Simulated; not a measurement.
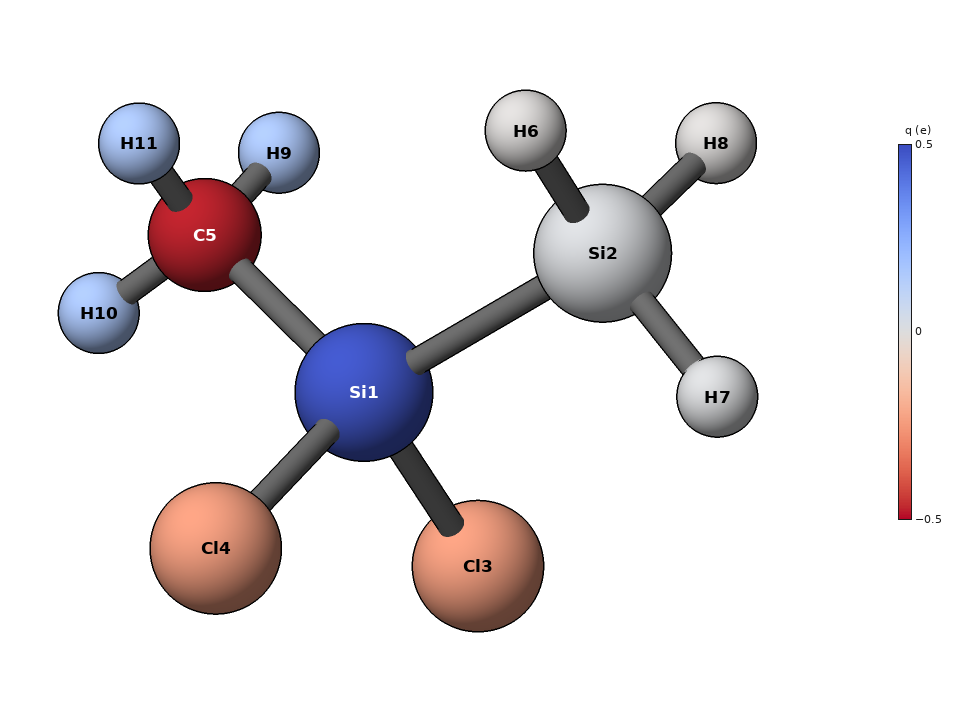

Atoms are coloured by their Mulliken charges. Computed geometry: PBE0-D4/def2-TZVP optimisation. Properties computed with RKS PBE0-D4/def2-TZVP.

List the Mulliken charges.

```
atom  value (e)
 Si1       0.47
 Si2       0.01
 Cl3      −0.23
 Cl4      −0.23
  C5      −0.47
  H6       0.00
  H7       0.01
  H8       0.00
  H9       0.15
 H10       0.16
 H11       0.15
```

Mulliken values depend strongly on the basis set and can even reverse the polarity of a bond.

The PBE0-D4/def2-TZVP relaxation behind this (11 atoms in its input) needed 34 s of wall time on one NVIDIA H100 GPU, with 4 threads of AMD EPYC 7R13. The host and GPU were shared with other jobs. The program was a development build.
